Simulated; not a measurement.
# Electron bands of TaSi₂N₄ monolayer by spin

TaSi₂N₄ monolayer; a = 2.951 Å in the plane. A PBE calculation by the program (a plane-wave cutoff of 420 eV and 18 × 18 × 1 k-points). The cell of 7 atoms carries a moment of 0.76 μB. Zero is the Fermi level, the same for both spins.

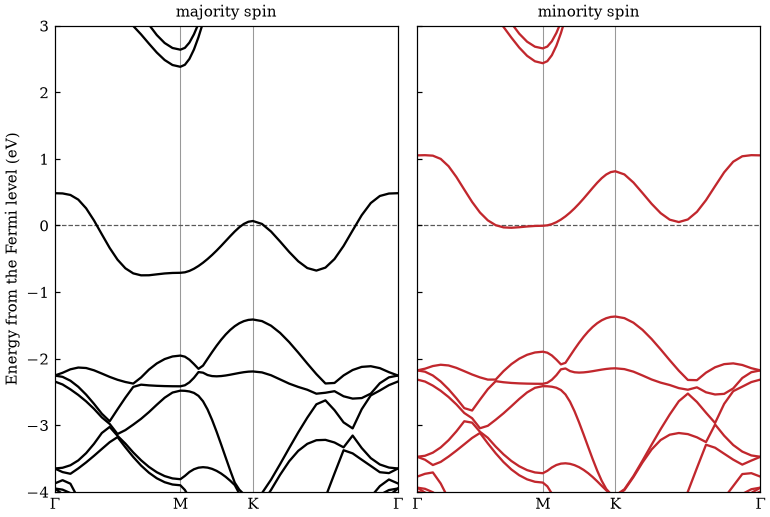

One majority band crosses the Fermi level. One minority band crosses the Fermi level. The bands are those of this one magnetic state; whether another order of the moments lies lower isn't tested here. Spin–orbit coupling is left out.

The run (SCF, bands and DOS, PBE-D3(BJ), spin-polarised, TaSi2N4, 7 atoms, k-mesh 18×18×1, cutoff 420 eV) took 2.1 min on 2 threads of Arm Neoverse N1, shared host.
